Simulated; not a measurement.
# Molecular dynamics of CH$_{4}$F$_{2}$Si (part 1 of 4)

The run: molecular dynamics of CH$_{4}$F$_{2}$Si. Method and program: RKS B3LYP-D4/STO-3G.

It belongs to a series of runs on one base structure; here: dynamics from the start. Figures and captions count atoms from 1; the log counts them from 0 in places.

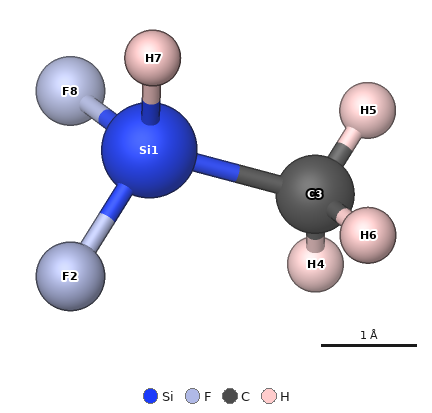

Fig. 1: The structure as given in the input (ball-and-stick view, seen at an oblique angle; atoms are numbered from 1 in the order of the input). Bond lengths as drawn: C–H 1.10 Å, C–Si 1.88 Å, F–Si 1.64 Å and H–Si 1.46 Å.

**The input**
```yaml
crystal:
  periodic: [false, false, false]
  atoms:
    - { symbol: Si, position_ang: [-0.000668, 0.020387, -0.00103] }
    - { symbol: F, position_ang: [-0.044344, -0.274637, 1.609426] }
    - { symbol: C, position_ang: [1.77092, 0.002451, -0.626912] }
    - { symbol: H, position_ang: [2.266964, -0.955662, -0.426591] }
    - { symbol: H, position_ang: [1.804061, 0.176068, -1.710236] }
    - { symbol: H, position_ang: [2.362864, 0.792296, -0.14659] }
    - { symbol: H, position_ang: [-0.62277, 1.306951, -0.278318] }
    - { symbol: F, position_ang: [-0.871827, -1.173854, -0.706349] }
basis:
  gaussian: { orbitals: STO-3G }
hamiltonian:
  xc: b3lyp
  dispersion: d4
md:
  timestep: 0.5
  n_steps: 500
  ensemble: nvt_langevin
  temperature: 300.0
  initial_velocities: maxwell_boltzmann
  seed: 700904
  friction: 0.01
  masses: [{ species: H, mass: 10.0 }]
```

Run as:
```bash
dft run input.yaml --threads 1 --pin off --max-ram 2048MiB --backend cpu --events-out ev --progress --plain --runs-dir out
```

**Log**
```
Engine: dft, aarch64-unknown-linux-gnu
Functional definition: B3LYP
  parameter a0 = 0.2
  parameter ax = 0.72
  parameter ac = 0.81
  exchange = (1 - a0 - ax)*slater_x + ax*b88_x + a0*exact_x
  correlation = (1 - ac)*vwn_rpa_c + ac*lyp_c
395 factors; integrals over basis functions are off by at most 8.2e-6 eV
mean field evaluation 1: about -14229.2022 eV, gradient 2.5e1 eV
mean field evaluation 2: about -14229.3993 eV, gradient 2.5e1 eV
mean field evaluation 4: about -14231.4909 eV, gradient 6.3e-1 eV
mean field evaluation 8: about -14231.4661 eV, gradient 1.1e-3 eV
mean field -14231.46613220 eV, -522.9967339241 hartree, gradient 3.2e-5 eV, S^2 0.000000; 0 other end points of the search recorded, 0 dependent functions left out
the calculation of the forces begins
reference -14231.46628201 eV, -522.9967394296 hartree; 21, 21 occupied and 7, 7 virtual orbitals, 395 factors
md step     0: t =     0.00 fs  T =   262.5 K  F+E_penalty+E_count = -14231.66605277 eV  E_kin = 0.271446 eV  (19 SCF iters)
these checks for a lower state are left out or cut short: starts, cluster_reference, orbital_swaps, neighbouring_geometries, increment
395 factors; integrals over basis functions are off by at most 8.2e-6 eV
mean field evaluation 16: about -14231.4651 eV, gradient 4.1e-4 eV
mean field -14231.46511663 eV, -522.9966966025 hartree, gradient 2.1e-5 eV, S^2 0.000000; 0 other end points of the search recorded, 0 dependent functions left out
the calculation of the forces begins
reference -14231.46526645 eV, -522.9967021082 hartree; 21, 21 occupied and 7, 7 virtual orbitals, 395 factors
md step     1: t =     0.50 fs  T =   246.0 K  F+E_penalty+E_count = -14231.66506236 eV  E_kin = 0.254402 eV  (18 SCF iters)
[... from here on the SCF iterations and repeated set-up lines of each step are left out, up to the last step ...]
md step     2: t =     1.00 fs  T =   235.2 K  F+E_penalty+E_count = -14231.66221019 eV  E_kin = 0.243168 eV  (19 SCF iters)
md step     3: t =     1.50 fs  T =   233.6 K  F+E_penalty+E_count = -14231.65761712 eV  E_kin = 0.241591 eV  (19 SCF iters)
md step     4: t =     2.00 fs  T =   243.2 K  F+E_penalty+E_count = -14231.65145816 eV  E_kin = 0.251439 eV  (18 SCF iters)
md step     5: t =     2.50 fs  T =   233.3 K  F+E_penalty+E_count = -14231.64393329 eV  E_kin = 0.241293 eV  (18 SCF iters)
md step     6: t =     3.00 fs  T =   225.0 K  F+E_penalty+E_count = -14231.63556931 eV  E_kin = 0.232718 eV  (19 SCF iters)
md step     7: t =     3.50 fs  T =   203.0 K  F+E_penalty+E_count = -14231.62656552 eV  E_kin = 0.209939 eV  (19 SCF iters)
md step     8: t =     4.00 fs  T =   202.2 K  F+E_penalty+E_count = -14231.61738988 eV  E_kin = 0.209054 eV  (19 SCF iters)
md step     9: t =     4.50 fs  T =   194.6 K  F+E_penalty+E_count = -14231.60850709 eV  E_kin = 0.201195 eV  (19 SCF iters)
md step    10: t =     5.00 fs  T =   179.2 K  F+E_penalty+E_count = -14231.59992149 eV  E_kin = 0.185292 eV  (18 SCF iters)
md step    11: t =     5.50 fs  T =   172.0 K  F+E_penalty+E_count = -14231.59191072 eV  E_kin = 0.177896 eV  (20 SCF iters)
md step    12: t =     6.00 fs  T =   162.6 K  F+E_penalty+E_count = -14231.58461550 eV  E_kin = 0.168126 eV  (19 SCF iters)
md step    13: t =     6.50 fs  T =   150.9 K  F+E_penalty+E_count = -14231.57776951 eV  E_kin = 0.156057 eV  (19 SCF iters)
md step    14: t =     7.00 fs  T =   151.6 K  F+E_penalty+E_count = -14231.57129220 eV  E_kin = 0.156722 eV  (19 SCF iters)
md step    15: t =     7.50 fs  T =   140.8 K  F+E_penalty+E_count = -14231.56512111 eV  E_kin = 0.145616 eV  (18 SCF iters)
md step    16: t =     8.00 fs  T =   132.4 K  F+E_penalty+E_count = -14231.55918094 eV  E_kin = 0.136936 eV  (18 SCF iters)
md step    17: t =     8.50 fs  T =   138.1 K  F+E_penalty+E_count = -14231.55310824 eV  E_kin = 0.142832 eV  (19 SCF iters)
md step    18: t =     9.00 fs  T =   132.6 K  F+E_penalty+E_count = -14231.54664170 eV  E_kin = 0.137085 eV  (18 SCF iters)
md step    19: t =     9.50 fs  T =   123.6 K  F+E_penalty+E_count = -14231.54008597 eV  E_kin = 0.127787 eV  (18 SCF iters)
md step    20: t =    10.00 fs  T =   123.4 K  F+E_penalty+E_count = -14231.53376778 eV  E_kin = 0.127645 eV  (21 SCF iters)
md step    21: t =    10.50 fs  T =   118.8 K  F+E_penalty+E_count = -14231.52824124 eV  E_kin = 0.122872 eV  (19 SCF iters)
md step    22: t =    11.00 fs  T =   102.2 K  F+E_penalty+E_count = -14231.52376575 eV  E_kin = 0.105634 eV  (20 SCF iters)
md step    23: t =    11.50 fs  T =   101.1 K  F+E_penalty+E_count = -14231.52000461 eV  E_kin = 0.104577 eV  (19 SCF iters)
md step    24: t =    12.00 fs  T =    98.0 K  F+E_penalty+E_count = -14231.51691874 eV  E_kin = 0.101289 eV  (20 SCF iters)
md step    25: t =    12.50 fs  T =   101.1 K  F+E_penalty+E_count = -14231.51462932 eV  E_kin = 0.104522 eV  (19 SCF iters)
md step    26: t =    13.00 fs  T =    84.0 K  F+E_penalty+E_count = -14231.51313990 eV  E_kin = 0.086885 eV  (19 SCF iters)
md step    27: t =    13.50 fs  T =    87.6 K  F+E_penalty+E_count = -14231.51269172 eV  E_kin = 0.090560 eV  (19 SCF iters)
md step    28: t =    14.00 fs  T =    82.1 K  F+E_penalty+E_count = -14231.51276894 eV  E_kin = 0.084926 eV  (19 SCF iters)
md step    29: t =    14.50 fs  T =    80.8 K  F+E_penalty+E_count = -14231.51341299 eV  E_kin = 0.083561 eV  (19 SCF iters)
md step    30: t =    15.00 fs  T =    87.3 K  F+E_penalty+E_count = -14231.51533631 eV  E_kin = 0.090290 eV  (19 SCF iters)
md step    31: t =    15.50 fs  T =    99.4 K  F+E_penalty+E_count = -14231.51797664 eV  E_kin = 0.102830 eV  (19 SCF iters)
md step    32: t =    16.00 fs  T =   104.9 K  F+E_penalty+E_count = -14231.52113882 eV  E_kin = 0.108517 eV  (19 SCF iters)
md step    33: t =    16.50 fs  T =    99.6 K  F+E_penalty+E_count = -14231.52464944 eV  E_kin = 0.103006 eV  (20 SCF iters)
md step    34: t =    17.00 fs  T =   103.4 K  F+E_penalty+E_count = -14231.52815478 eV  E_kin = 0.106916 eV  (19 SCF iters)
md step    35: t =    17.50 fs  T =   105.0 K  F+E_penalty+E_count = -14231.53157332 eV  E_kin = 0.108542 eV  (19 SCF iters)
md step    36: t =    18.00 fs  T =   118.3 K  F+E_penalty+E_count = -14231.53468759 eV  E_kin = 0.122379 eV  (20 SCF iters)
md step    37: t =    18.50 fs  T =   119.9 K  F+E_penalty+E_count = -14231.53740877 eV  E_kin = 0.124012 eV  (19 SCF iters)
md step    38: t =    19.00 fs  T =   140.7 K  F+E_penalty+E_count = -14231.53995363 eV  E_kin = 0.145464 eV  (19 SCF iters)
md step    39: t =    19.50 fs  T =   178.0 K  F+E_penalty+E_count = -14231.54246844 eV  E_kin = 0.184025 eV  (19 SCF iters)
md step    40: t =    20.00 fs  T =   170.9 K  F+E_penalty+E_count = -14231.54477578 eV  E_kin = 0.176694 eV  (18 SCF iters)
md step    41: t =    20.50 fs  T =   176.6 K  F+E_penalty+E_count = -14231.54697226 eV  E_kin = 0.182602 eV  (19 SCF iters)
md step    42: t =    21.00 fs  T =   186.3 K  F+E_penalty+E_count = -14231.54917206 eV  E_kin = 0.192632 eV  (21 SCF iters)
md step    43: t =    21.50 fs  T =   192.9 K  F+E_penalty+E_count = -14231.55085336 eV  E_kin = 0.199470 eV  (18 SCF iters)
md step    44: t =    22.00 fs  T =   192.5 K  F+E_penalty+E_count = -14231.55185174 eV  E_kin = 0.199065 eV  (18 SCF iters)
md step    45: t =    22.50 fs  T =   207.3 K  F+E_penalty+E_count = -14231.55237293 eV  E_kin = 0.214344 eV  (18 SCF iters)
md step    46: t =    23.00 fs  T =   199.7 K  F+E_penalty+E_count = -14231.55230321 eV  E_kin = 0.206456 eV  (18 SCF iters)
md step    47: t =    23.50 fs  T =   203.7 K  F+E_penalty+E_count = -14231.55130265 eV  E_kin = 0.210672 eV  (19 SCF iters)
md step    48: t =    24.00 fs  T =   199.8 K  F+E_penalty+E_count = -14231.54997428 eV  E_kin = 0.206581 eV  (18 SCF iters)
md step    49: t =    24.50 fs  T =   214.0 K  F+E_penalty+E_count = -14231.54889352 eV  E_kin = 0.221274 eV  (18 SCF iters)
md step    50: t =    25.00 fs  T =   226.8 K  F+E_penalty+E_count = -14231.54724137 eV  E_kin = 0.234499 eV  (18 SCF iters)
md step    51: t =    25.50 fs  T =   213.4 K  F+E_penalty+E_count = -14231.54506586 eV  E_kin = 0.220628 eV  (18 SCF iters)
md step    52: t =    26.00 fs  T =   207.1 K  F+E_penalty+E_count = -14231.54298425 eV  E_kin = 0.214130 eV  (19 SCF iters)
md step    53: t =    26.50 fs  T =   206.4 K  F+E_penalty+E_count = -14231.54098990 eV  E_kin = 0.213463 eV  (18 SCF iters)
md step    54: t =    27.00 fs  T =   215.6 K  F+E_penalty+E_count = -14231.53913108 eV  E_kin = 0.222952 eV  (18 SCF iters)
md step    55: t =    27.50 fs  T =   231.9 K  F+E_penalty+E_count = -14231.53733794 eV  E_kin = 0.239830 eV  (20 SCF iters)
md step    56: t =    28.00 fs  T =   215.7 K  F+E_penalty+E_count = -14231.53545643 eV  E_kin = 0.223055 eV  (19 SCF iters)
md step    57: t =    28.50 fs  T =   183.8 K  F+E_penalty+E_count = -14231.53358418 eV  E_kin = 0.190103 eV  (20 SCF iters)
md step    58: t =    29.00 fs  T =   178.5 K  F+E_penalty+E_count = -14231.53147732 eV  E_kin = 0.184602 eV  (20 SCF iters)
md step    59: t =    29.50 fs  T =   186.7 K  F+E_penalty+E_count = -14231.52912715 eV  E_kin = 0.193021 eV  (19 SCF iters)
md step    60: t =    30.00 fs  T =   181.7 K  F+E_penalty+E_count = -14231.52657824 eV  E_kin = 0.187923 eV  (19 SCF iters)
md step    61: t =    30.50 fs  T =   180.2 K  F+E_penalty+E_count = -14231.52407195 eV  E_kin = 0.186376 eV  (20 SCF iters)
md step    62: t =    31.00 fs  T =   177.0 K  F+E_penalty+E_count = -14231.52230688 eV  E_kin = 0.183070 eV  (19 SCF iters)
md step    63: t =    31.50 fs  T =   174.4 K  F+E_penalty+E_count = -14231.52179447 eV  E_kin = 0.180386 eV  (19 SCF iters)
md step    64: t =    32.00 fs  T =   171.1 K  F+E_penalty+E_count = -14231.52176191 eV  E_kin = 0.176923 eV  (18 SCF iters)
md step    65: t =    32.50 fs  T =   179.9 K  F+E_penalty+E_count = -14231.52186152 eV  E_kin = 0.185992 eV  (20 SCF iters)
md step    66: t =    33.00 fs  T =   178.5 K  F+E_penalty+E_count = -14231.52189980 eV  E_kin = 0.184631 eV  (20 SCF iters)
md step    67: t =    33.50 fs  T =   171.3 K  F+E_penalty+E_count = -14231.52181198 eV  E_kin = 0.177179 eV  (19 SCF iters)
md step    68: t =    34.00 fs  T =   172.8 K  F+E_penalty+E_count = -14231.52211694 eV  E_kin = 0.178674 eV  (19 SCF iters)
md step    69: t =    34.50 fs  T =   183.6 K  F+E_penalty+E_count = -14231.52243449 eV  E_kin = 0.189879 eV  (19 SCF iters)
md step    70: t =    35.00 fs  T =   176.9 K  F+E_penalty+E_count = -14231.52178188 eV  E_kin = 0.182930 eV  (19 SCF iters)
md step    71: t =    35.50 fs  T =   184.0 K  F+E_penalty+E_count = -14231.52067780 eV  E_kin = 0.190228 eV  (19 SCF iters)
md step    72: t =    36.00 fs  T =   175.8 K  F+E_penalty+E_count = -14231.52008230 eV  E_kin = 0.181762 eV  (20 SCF iters)
md step    73: t =    36.50 fs  T =   169.7 K  F+E_penalty+E_count = -14231.51951504 eV  E_kin = 0.175529 eV  (19 SCF iters)
md step    74: t =    37.00 fs  T =   178.0 K  F+E_penalty+E_count = -14231.51861285 eV  E_kin = 0.184049 eV  (19 SCF iters)
md step    75: t =    37.50 fs  T =   183.0 K  F+E_penalty+E_count = -14231.51749052 eV  E_kin = 0.189252 eV  (19 SCF iters)
md step    76: t =    38.00 fs  T =   203.3 K  F+E_penalty+E_count = -14231.51646490 eV  E_kin = 0.210226 eV  (18 SCF iters)
md step    77: t =    38.50 fs  T =   191.1 K  F+E_penalty+E_count = -14231.51577719 eV  E_kin = 0.197647 eV  (19 SCF iters)
md step    78: t =    39.00 fs  T =   201.7 K  F+E_penalty+E_count = -14231.51544201 eV  E_kin = 0.208587 eV  (18 SCF iters)
md step    79: t =    39.50 fs  T =   193.9 K  F+E_penalty+E_count = -14231.51494989 eV  E_kin = 0.200541 eV  (18 SCF iters)
md step    80: t =    40.00 fs  T =   188.7 K  F+E_penalty+E_count = -14231.51415172 eV  E_kin = 0.195114 eV  (19 SCF iters)
md step    81: t =    40.50 fs  T =   192.8 K  F+E_penalty+E_count = -14231.51335966 eV  E_kin = 0.199355 eV  (18 SCF iters)
md step    82: t =    41.00 fs  T =   200.1 K  F+E_penalty+E_count = -14231.51323981 eV  E_kin = 0.206881 eV  (19 SCF iters)
md step    83: t =    41.50 fs  T =   187.2 K  F+E_penalty+E_count = -14231.51383579 eV  E_kin = 0.193623 eV  (18 SCF iters)
md step    84: t =    42.00 fs  T =   184.9 K  F+E_penalty+E_count = -14231.51410728 eV  E_kin = 0.191162 eV  (18 SCF iters)
md step    85: t =    42.50 fs  T =   189.3 K  F+E_penalty+E_count = -14231.51434416 eV  E_kin = 0.195765 eV  (18 SCF iters)
md step    86: t =    43.00 fs  T =   195.9 K  F+E_penalty+E_count = -14231.51477451 eV  E_kin = 0.202572 eV  (18 SCF iters)
md step    87: t =    43.50 fs  T =   191.5 K  F+E_penalty+E_count = -14231.51540430 eV  E_kin = 0.198073 eV  (21 SCF iters)
md step    88: t =    44.00 fs  T =   196.6 K  F+E_penalty+E_count = -14231.51627683 eV  E_kin = 0.203278 eV  (18 SCF iters)
md step    89: t =    44.50 fs  T =   201.4 K  F+E_penalty+E_count = -14231.51681755 eV  E_kin = 0.208270 eV  (18 SCF iters)
md step    90: t =    45.00 fs  T =   197.4 K  F+E_penalty+E_count = -14231.51654023 eV  E_kin = 0.204143 eV  (19 SCF iters)
md step    91: t =    45.50 fs  T =   222.0 K  F+E_penalty+E_count = -14231.51538720 eV  E_kin = 0.229576 eV  (18 SCF iters)
md step    92: t =    46.00 fs  T =   229.5 K  F+E_penalty+E_count = -14231.51301012 eV  E_kin = 0.237282 eV  (19 SCF iters)
md step    93: t =    46.50 fs  T =   212.9 K  F+E_penalty+E_count = -14231.50959360 eV  E_kin = 0.220137 eV  (19 SCF iters)
md step    94: t =    47.00 fs  T =   204.5 K  F+E_penalty+E_count = -14231.50599966 eV  E_kin = 0.211480 eV  (18 SCF iters)
md step    95: t =    47.50 fs  T =   200.9 K  F+E_penalty+E_count = -14231.50309687 eV  E_kin = 0.207698 eV  (18 SCF iters)
md step    96: t =    48.00 fs  T =   205.9 K  F+E_penalty+E_count = -14231.50071729 eV  E_kin = 0.212886 eV  (18 SCF iters)
md step    97: t =    48.50 fs  T =   192.7 K  F+E_penalty+E_count = -14231.49803060 eV  E_kin = 0.199226 eV  (18 SCF iters)
md step    98: t =    49.00 fs  T =   203.8 K  F+E_penalty+E_count = -14231.49587022 eV  E_kin = 0.210766 eV  (18 SCF iters)
md step    99: t =    49.50 fs  T =   197.7 K  F+E_penalty+E_count = -14231.49496822 eV  E_kin = 0.204414 eV  (18 SCF iters)
md step   100: t =    50.00 fs  T =   183.9 K  F+E_penalty+E_count = -14231.49565901 eV  E_kin = 0.190161 eV  (18 SCF iters)
md step   101: t =    50.50 fs  T =   184.5 K  F+E_penalty+E_count = -14231.49749082 eV  E_kin = 0.190789 eV  (18 SCF iters)
md step   102: t =    51.00 fs  T =   191.0 K  F+E_penalty+E_count = -14231.50014204 eV  E_kin = 0.197523 eV  (18 SCF iters)
md step   103: t =    51.50 fs  T =   194.9 K  F+E_penalty+E_count = -14231.50366961 eV  E_kin = 0.201565 eV  (18 SCF iters)
md step   104: t =    52.00 fs  T =   202.3 K  F+E_penalty+E_count = -14231.50756678 eV  E_kin = 0.209173 eV  (19 SCF iters)
md step   105: t =    52.50 fs  T =   218.2 K  F+E_penalty+E_count = -14231.51153602 eV  E_kin = 0.225618 eV  (19 SCF iters)
md step   106: t =    53.00 fs  T =   247.6 K  F+E_penalty+E_count = -14231.51509055 eV  E_kin = 0.256008 eV  (19 SCF iters)
md step   107: t =    53.50 fs  T =   261.9 K  F+E_penalty+E_count = -14231.51796561 eV  E_kin = 0.270817 eV  (19 SCF iters)
md step   108: t =    54.00 fs  T =   281.2 K  F+E_penalty+E_count = -14231.52039730 eV  E_kin = 0.290829 eV  (18 SCF iters)
md step   109: t =    54.50 fs  T =   296.1 K  F+E_penalty+E_count = -14231.52236953 eV  E_kin = 0.306141 eV  (18 SCF iters)
md step   110: t =    55.00 fs  T =   296.4 K  F+E_penalty+E_count = -14231.52292166 eV  E_kin = 0.306511 eV  (22 SCF iters)
md step   111: t =    55.50 fs  T =   291.8 K  F+E_penalty+E_count = -14231.52189085 eV  E_kin = 0.301714 eV  (19 SCF iters)
md step   112: t =    56.00 fs  T =   259.5 K  F+E_penalty+E_count = -14231.52011475 eV  E_kin = 0.268342 eV  (19 SCF iters)
md step   113: t =    56.50 fs  T =   246.8 K  F+E_penalty+E_count = -14231.51808395 eV  E_kin = 0.255245 eV  (18 SCF iters)
md step   114: t =    57.00 fs  T =   235.6 K  F+E_penalty+E_count = -14231.51598955 eV  E_kin = 0.243632 eV  (19 SCF iters)
md step   115: t =    57.50 fs  T =   236.1 K  F+E_penalty+E_count = -14231.51383652 eV  E_kin = 0.244167 eV  (18 SCF iters)
md step   116: t =    58.00 fs  T =   224.6 K  F+E_penalty+E_count = -14231.51148512 eV  E_kin = 0.232273 eV  (18 SCF iters)
md step   117: t =    58.50 fs  T =   213.6 K  F+E_penalty+E_count = -14231.50944741 eV  E_kin = 0.220845 eV  (18 SCF iters)
md step   118: t =    59.00 fs  T =   225.6 K  F+E_penalty+E_count = -14231.50866299 eV  E_kin = 0.233294 eV  (18 SCF iters)
md step   119: t =    59.50 fs  T =   221.0 K  F+E_penalty+E_count = -14231.50863132 eV  E_kin = 0.228509 eV  (18 SCF iters)
md step   120: t =    60.00 fs  T =   229.0 K  F+E_penalty+E_count = -14231.50809971 eV  E_kin = 0.236769 eV  (18 SCF iters)
md step   121: t =    60.50 fs  T =   231.3 K  F+E_penalty+E_count = -14231.50686736 eV  E_kin = 0.239153 eV  (18 SCF iters)
md step   122: t =    61.00 fs  T =   234.3 K  F+E_penalty+E_count = -14231.50493016 eV  E_kin = 0.242328 eV  (18 SCF iters)
md step   123: t =    61.50 fs  T =   208.5 K  F+E_penalty+E_count = -14231.50219308 eV  E_kin = 0.215594 eV  (18 SCF iters)
md step   124: t =    62.00 fs  T =   200.7 K  F+E_penalty+E_count = -14231.49874419 eV  E_kin = 0.207583 eV  (19 SCF iters)
md step   125: t =    62.50 fs  T =   207.5 K  F+E_penalty+E_count = -14231.49474693 eV  E_kin = 0.214553 eV  (19 SCF iters)
md step   126: t =    63.00 fs  T =   198.5 K  F+E_penalty+E_count = -14231.49042247 eV  E_kin = 0.205255 eV  (20 SCF iters)
md step   127: t =    63.50 fs  T =   197.5 K  F+E_penalty+E_count = -14231.48547614 eV  E_kin = 0.204227 eV  (19 SCF iters)
md step   128: t =    64.00 fs  T =   177.8 K  F+E_penalty+E_count = -14231.48049349 eV  E_kin = 0.183867 eV  (19 SCF iters)
md step   129: t =    64.50 fs  T =   163.2 K  F+E_penalty+E_count = -14231.47571316 eV  E_kin = 0.168715 eV  (19 SCF iters)
md step   130: t =    65.00 fs  T =   164.1 K  F+E_penalty+E_count = -14231.47109357 eV  E_kin = 0.169740 eV  (19 SCF iters)
md step   131: t =    65.50 fs  T =   155.2 K  F+E_penalty+E_count = -14231.46772463 eV  E_kin = 0.160503 eV  (19 SCF iters)
md step   132: t =    66.00 fs  T =   148.8 K  F+E_penalty+E_count = -14231.46552614 eV  E_kin = 0.153845 eV  (19 SCF iters)
md step   133: t =    66.50 fs  T =   147.1 K  F+E_penalty+E_count = -14231.46434164 eV  E_kin = 0.152066 eV  (19 SCF iters)
md step   134: t =    67.00 fs  T =   150.0 K  F+E_penalty+E_count = -14231.46460325 eV  E_kin = 0.155089 eV  (22 SCF iters)
md step   135: t =    67.50 fs  T =   156.6 K  F+E_penalty+E_count = -14231.46674004 eV  E_kin = 0.161964 eV  (19 SCF iters)
md step   136: t =    68.00 fs  T =   144.7 K  F+E_penalty+E_count = -14231.47038344 eV  E_kin = 0.149606 eV  (19 SCF iters)
md step   137: t =    68.50 fs  T =   152.0 K  F+E_penalty+E_count = -14231.47480851 eV  E_kin = 0.157190 eV  (18 SCF iters)
md step   138: t =    69.00 fs  T =   162.4 K  F+E_penalty+E_count = -14231.47998005 eV  E_kin = 0.167982 eV  (19 SCF iters)
md step   139: t =    69.50 fs  T =   155.3 K  F+E_penalty+E_count = -14231.48610940 eV  E_kin = 0.160609 eV  (18 SCF iters)
md step   140: t =    70.00 fs  T =   141.7 K  F+E_penalty+E_count = -14231.49205786 eV  E_kin = 0.146553 eV  (18 SCF iters)
md step   141: t =    70.50 fs  T =   152.7 K  F+E_penalty+E_count = -14231.49761751 eV  E_kin = 0.157894 eV  (19 SCF iters)
md step   142: t =    71.00 fs  T =   157.3 K  F+E_penalty+E_count = -14231.50317399 eV  E_kin = 0.162639 eV  (18 SCF iters)
md step   143: t =    71.50 fs  T =   157.8 K  F+E_penalty+E_count = -14231.50769411 eV  E_kin = 0.163228 eV  (18 SCF iters)
md step   144: t =    72.00 fs  T =   165.4 K  F+E_penalty+E_count = -14231.51090760 eV  E_kin = 0.171081 eV  (18 SCF iters)
md step   145: t =    72.50 fs  T =   159.7 K  F+E_penalty+E_count = -14231.51293673 eV  E_kin = 0.165127 eV  (18 SCF iters)
md step   146: t =    73.00 fs  T =   149.8 K  F+E_penalty+E_count = -14231.51407395 eV  E_kin = 0.154950 eV  (19 SCF iters)
md step   147: t =    73.50 fs  T =   149.5 K  F+E_penalty+E_count = -14231.51414189 eV  E_kin = 0.154624 eV  (19 SCF iters)
md step   148: t =    74.00 fs  T =   149.2 K  F+E_penalty+E_count = -14231.51328074 eV  E_kin = 0.154285 eV  (18 SCF iters)
md step   149: t =    74.50 fs  T =   139.1 K  F+E_penalty+E_count = -14231.51159553 eV  E_kin = 0.143806 eV  (18 SCF iters)
md step   150: t =    75.00 fs  T =   138.6 K  F+E_penalty+E_count = -14231.50931898 eV  E_kin = 0.143335 eV  (18 SCF iters)
```

Time and hardware: the B3LYP-D4/STO-3G dynamics run behind this (8 atoms in its input) needed 10 min on one thread of Arm Neoverse V1, with a peak memory of 0.084 GiB. The host was shared, so the time is rough. The program was a development build.
